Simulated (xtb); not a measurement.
## Geometry relaxation, with input and output: Si$_{3}$AsH$_{8}$F (part 1 of 4)

System: Si$_{3}$AsH$_{8}$F, SMILES F[Si@@H]([SiH3])[As@@H][SiH3].
Method: GFN2-xTB (xtb 6.7.1).

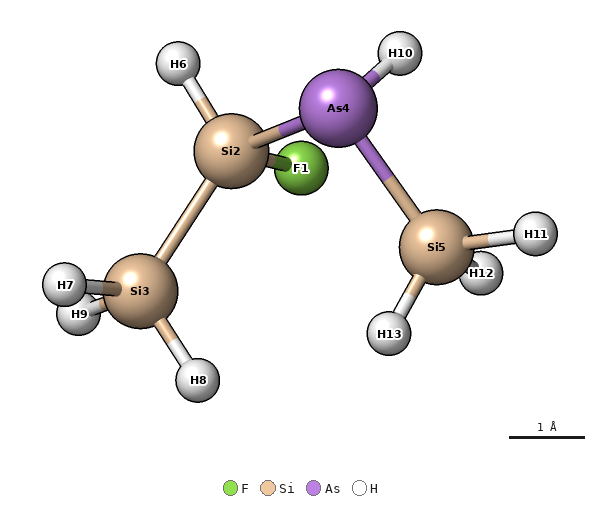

Figure 1. The structure as given in the input (ball-and-stick view, seen at a tilt; atoms are numbered from 1 in the order of the input). Bond lengths as drawn: As–H 1.38 Å, As–Si 2.28 to 2.31 Å, F–Si 1.60 Å, H–Si 1.40 to 1.64 Å and Si–Si 2.24 Å.

### The input (geom.xyz)
```
13

F     -1.66163000     1.20320000     0.36449000
Si    -0.10308000     1.18904000     0.74498000
Si     0.11527000    -0.51523000     2.17620000
As     1.03502000     1.13832000    -1.26493000
Si     0.05500000    -0.75385000    -2.07201000
H      0.05386000     2.48809000     1.30120000
H      1.59143000    -0.63000000     2.69070000
H     -0.09640000    -1.83145000     1.58656000
H     -0.61572000    -0.43114000     3.36376000
H      0.11981000     1.96967000    -1.88450000
H      0.45874000    -0.97180000    -3.64377000
H     -1.36724000    -0.82713000    -2.12454000
H      0.48711000    -1.91286000    -1.41748000
```

### File input.inp
```
$opt
   engine=lbfgs
$end
```

Hardware: 1 thread of Intel Xeon @ 2.50GHz (Skylake/Cascade Lake), 64 GiB of memory available, shared host.

Launch command:
```bash
xtb -o tight -I input.inp -P 1 -- geom.xyz > run.log
```

### Output
```
* xtb version 6.7.1
   ID    Z sym.   atoms
    1    9 F      1
    2   14 Si     2, 3, 5
    3   33 As     4
    4    1 H      6-13

           -------------------------------------------------
          |                Calculation Setup                |
           -------------------------------------------------

          program call               : xtb -o tight -I input.inp -P 1 -- geom.xyz
          coordinate file            : geom.xyz
          omp threads                :                     1

           -------------------------------------------------
          |                 G F N 2 - x T B                 |
           -------------------------------------------------

      * Hamiltonian:
        H0-scaling (s, p, d)           1.850000    2.230000    2.230000
        zeta-weighting                 0.500000
      * Dispersion:
        s8                             2.700000
        a1                             0.520000
        a2                             5.000000
        s9                             5.000000
      * Repulsion:
        kExp                           1.500000    1.000000
        rExp                           1.000000
      * Coulomb:
        alpha                          2.000000
        third order                    shell-resolved
        anisotropic                    true
        a3                             3.000000
        a5                             4.000000
        cn-shift                       1.200000
        cn-exp                         4.000000
        max-rad                        5.000000

          ...................................................
          :                      SETUP                      :
          :.................................................:
          :  # basis functions                  52          :
          :  # atomic orbitals                  48          :
          :  # shells                           22          :
          :  # electrons                        32          :
          :  max. iterations                   250          :
          :  Hamiltonian                  GFN2-xTB          :
          :  restarted?                      false          :
          :  GBSA solvation                  false          :
          :  PC potential                    false          :
          :  electronic temp.          300.0000000     K    :
          :  accuracy                    1.0000000          :
          :  -> integral cutoff          0.2500000E+02      :
          :  -> integral neglect         0.1000000E-07      :
          :  -> SCF convergence          0.1000000E-05 Eh   :
          :  -> wf. convergence          0.1000000E-03 e    :
          :  Broyden damping             0.4000000          :
          :  net charge                          0          :
          :  unpaired electrons                  0          :
          ...................................................

 iter      E             dE          RMSdq      gap      omega  full diag
   1    -16.2484455 -0.162484E+02  0.920E+00    4.53       0.0  T
   2    -16.4645484 -0.216103E+00  0.587E+00    3.02       1.0  T
   3    -16.5281975 -0.636491E-01  0.255E+00    3.63       1.0  T
   4    -16.5291821 -0.984591E-03  0.125E+00    3.72       1.0  T
   5    -16.5295680 -0.385851E-03  0.700E-01    3.72       1.0  T
   6    -16.5302368 -0.668833E-03  0.375E-01    3.71       1.0  T
   7    -16.5304125 -0.175673E-03  0.176E-01    3.71       1.0  T
   8    -16.5304316 -0.191300E-04  0.748E-02    3.71       1.0  T
   9    -16.5304328 -0.122775E-05  0.435E-02    3.72       1.0  T
  10    -16.5304372 -0.432192E-05  0.237E-02    3.72       1.2  T
  11    -16.5304374 -0.215071E-06  0.860E-03    3.72       3.2  T
  12    -16.5304374 -0.262404E-07  0.386E-03    3.72       7.2  T
  13    -16.5304374 -0.257997E-07  0.161E-03    3.72      17.2  T
  14    -16.5304374 -0.248908E-08  0.515E-04    3.72      53.9  T
  15    -16.5304374 -0.192792E-09  0.232E-04    3.72     119.8  T

   *** convergence criteria satisfied after 15 iterations ***

         #    Occupation            Energy/Eh            Energy/eV
      -------------------------------------------------------------
         1        2.0000           -0.8613579             -23.4387
       ...           ...                  ...                  ...
        10        2.0000           -0.4416962             -12.0192
        11        2.0000           -0.4305088             -11.7147
        12        2.0000           -0.4277021             -11.6384
        13        2.0000           -0.4198431             -11.4245
        14        2.0000           -0.4005238             -10.8988
        15        2.0000           -0.3819945             -10.3946
        16        2.0000           -0.3642450              -9.9116 (HOMO)
        17                         -0.2276072              -6.1935 (LUMO)
        18                         -0.2152531              -5.8573
        19                         -0.1981332              -5.3915
        20                         -0.1907483              -5.1905
        21                         -0.1815965              -4.9415
       ...                                ...                  ...
        48                          1.6487812              44.8656
      -------------------------------------------------------------
                  HL-Gap            0.1366378 Eh            3.7181 eV
             Fermi-level           -0.2959261 Eh           -8.0526 eV

 SCC (total)                   0 d,  0 h,  0 min,  0.018 sec
 SCC setup                      ...        0 min,  0.000 sec (  0.506%)
 Dispersion                     ...        0 min,  0.000 sec (  0.318%)
 classical contributions        ...        0 min,  0.000 sec (  0.120%)
 integral evaluation            ...        0 min,  0.003 sec ( 14.529%)
 iterations                     ...        0 min,  0.010 sec ( 54.839%)
 molecular gradient             ...        0 min,  0.005 sec ( 29.047%)
 printout                       ...        0 min,  0.000 sec (  0.579%)

         :::::::::::::::::::::::::::::::::::::::::::::::::::::
         ::                     SUMMARY                     ::
         :::::::::::::::::::::::::::::::::::::::::::::::::::::
         :: total energy             -16.405811357547 Eh    ::
         :: gradient norm              0.120864128488 Eh/a0 ::
         :: HOMO-LUMO gap              3.718104207455 eV    ::
         ::.................................................::
         :: SCC energy               -16.530409277545 Eh    ::
         :: -> isotropic ES            0.041144640863 Eh    ::
         :: -> anisotropic ES          0.002930390890 Eh    ::
         :: -> anisotropic XC          0.004778405411 Eh    ::
         :: -> dispersion             -0.011593361582 Eh    ::
         :: repulsion energy           0.124597919998 Eh    ::
         :: add. restraining           0.000000000000 Eh    ::
         :: total charge               0.000000000000 e     ::
         :::::::::::::::::::::::::::::::::::::::::::::::::::::

      -----------------------------------------------------------
     |                       L-ANC optimizer                     |
      -----------------------------------------------------------
          low memory version by Sebastian Ehlert

          ...................................................
          :                      SETUP                      :
          :.................................................:
          :   energy convergence        0.1000000E-05 Eh    :
          :   grad. convergence         0.8000000E-03 Eh/a0 :
          :   optimization log               true           :
          :   writing optlog all                1     steps :
          :   Hessian reset                    20     steps :
          :   maximium step len.        1.0000000     a0    :
          :   LBFGS images                     20           :
          ...................................................
 * calculating model hessian...
Using Lindh-Hessian (1995)
 Shifting diagonal of input Hessian by    1.0307213864289224E-002
 Lowest  eigenvalues of input Hessian
    0.010000    0.010092    0.010271    0.000000    0.000000    0.000000
    0.000000    0.000000    0.000000    0.010341    0.010790    0.011951
    0.012020    0.012536    0.012611    0.014278    0.014862    0.015575
 Highest eigenvalues
    0.561320    0.614286    0.687384    0.708416    0.710692    1.590718

........................................................................
.............................. CYCLE    1 ..............................
........................................................................

 iter      E             dE          RMSdq      gap      omega  full diag
   1    -16.5206863 -0.165207E+02  0.113E+00    3.87       0.0  T
   2    -16.5210344 -0.348122E-03  0.810E-01    3.89       1.0  T
   3    -16.5209763  0.580365E-04  0.365E-01    3.87       1.0  T
   4    -16.5211492 -0.172884E-03  0.222E-01    3.88       1.0  T
   5    -16.5212064 -0.571339E-04  0.935E-02    3.88       1.0  T
   6    -16.5212165 -0.101791E-04  0.327E-02    3.88       1.0  T
   7    -16.5212170 -0.480357E-06  0.294E-02    3.88       1.0  T
   8    -16.5212176 -0.575538E-06  0.163E-02    3.88       1.7  T
   9    -16.5212177 -0.977891E-07  0.900E-03    3.88       3.1  T
  10    -16.5212177 -0.546491E-07  0.238E-03    3.88      11.7  T
  11    -16.5212178 -0.298373E-08  0.667E-04    3.88      41.6  T
  12    -16.5212178 -0.294747E-09  0.328E-04    3.88      84.5  T
     SCC iter.                  ...        0 min,  0.008 sec
     gradient                   ...        0 min,  0.005 sec
 * total energy  :   -16.4252414 Eh     change       -0.1943000E-01 Eh
   gradient norm :     0.0425702 Eh/a0  converged?    E=F G=F D=F
   step length   :     0.3625449 a0

........................................................................
.............................. CYCLE    2 ..............................
........................................................................

 iter      E             dE          RMSdq      gap      omega  full diag
   1    -16.5255227 -0.165255E+02  0.898E-01    3.80       0.0  T
   2    -16.5256301 -0.107408E-03  0.615E-01    3.77       1.0  T
   3    -16.5256110  0.190776E-04  0.170E-01    3.80       1.0  T
   4    -16.5256555 -0.444289E-04  0.131E-01    3.78       1.0  T
   5    -16.5256663 -0.107919E-04  0.493E-02    3.79       1.0  T
   6    -16.5256670 -0.793805E-06  0.203E-02    3.79       1.4  T
   7    -16.5256668  0.238364E-06  0.158E-02    3.79       1.8  T
   8    -16.5256675 -0.695919E-06  0.689E-03    3.79       4.0  T
   9    -16.5256675 -0.243088E-07  0.438E-03    3.79       6.3  T
  10    -16.5256675 -0.112028E-07  0.186E-03    3.79      14.9  T
  11    -16.5256675 -0.116356E-08  0.555E-04    3.79      49.9  T
  12    -16.5256675 -0.130250E-09  0.147E-04    3.79     189.1  T
     SCC iter.                  ...        0 min,  0.008 sec
     gradient                   ...        0 min,  0.005 sec
 * total energy  :   -16.4263748 Eh     change       -0.1133436E-02 Eh
   gradient norm :     0.0331852 Eh/a0  converged?    E=F G=F D=F
   step length   :     0.3678067 a0

........................................................................
.............................. CYCLE    3 ..............................
........................................................................

 iter      E             dE          RMSdq      gap      omega  full diag
   1    -16.5220379 -0.165220E+02  0.665E-01    3.88       0.0  T
   2    -16.5221118 -0.739878E-04  0.503E-01    3.91       1.0  T
   3    -16.5220882  0.236436E-04  0.250E-01    3.89       1.0  T
   4    -16.5221442 -0.560069E-04  0.970E-02    3.90       1.0  T
   5    -16.5221568 -0.125466E-04  0.384E-02    3.90       1.0  T
   6    -16.5221591 -0.238184E-05  0.202E-02    3.90       1.4  T
   7    -16.5221594 -0.219786E-06  0.112E-02    3.90       2.5  T
   8    -16.5221594 -0.787416E-07  0.530E-03    3.90       5.2  T
   9    -16.5221595 -0.113441E-07  0.330E-03    3.90       8.4  T
  10    -16.5221595 -0.798032E-08  0.139E-03    3.90      19.9  T
  11    -16.5221595 -0.668543E-09  0.409E-04    3.90      67.8  T
  12    -16.5221595 -0.894786E-10  0.103E-04    3.90     268.3  T
     SCC iter.                  ...        0 min,  0.008 sec
     gradient                   ...        0 min,  0.005 sec
 * total energy  :   -16.4279153 Eh     change       -0.1540467E-02 Eh
   gradient norm :     0.0083012 Eh/a0  converged?    E=F G=F D=F
   step length   :     0.2372783 a0

........................................................................
.............................. CYCLE    4 ..............................
........................................................................

 iter      E             dE          RMSdq      gap      omega  full diag
   1    -16.5203178 -0.165203E+02  0.439E-01    3.83       0.0  T
   2    -16.5203356 -0.177611E-04  0.288E-01    3.82       1.0  T
   3    -16.5203092  0.264199E-04  0.168E-01    3.83       1.0  T
   4    -16.5203498 -0.406259E-04  0.428E-02    3.82       1.0  T
   5    -16.5203521 -0.233015E-05  0.217E-02    3.82       1.3  T
   6    -16.5203528 -0.633690E-06  0.794E-03    3.82       3.5  T
   7    -16.5203528 -0.170425E-07  0.440E-03    3.82       6.3  T
   8    -16.5203528 -0.345769E-08  0.268E-03    3.82      10.3  T
   9    -16.5203528 -0.522932E-08  0.161E-03    3.82      17.2  T
  10    -16.5203528 -0.323832E-08  0.504E-04    3.82      55.0  T
  11    -16.5203528 -0.967617E-10  0.109E-04    3.82     253.8  T
     SCC iter.                  ...        0 min,  0.007 sec
     gradient                   ...        0 min,  0.005 sec
 * total energy  :   -16.4279979 Eh     change       -0.8260934E-04 Eh
   gradient norm :     0.0083900 Eh/a0  converged?    E=F G=F D=F
   step length   :     0.1468045 a0

........................................................................
.............................. CYCLE    5 ..............................
........................................................................
```

The xtb run behind this (13 atoms in its input) took 0.36 s of wall time on one thread of Intel Xeon Platinum 8259CL (Skylake/Cascade Lake). The machine was shared with other jobs.
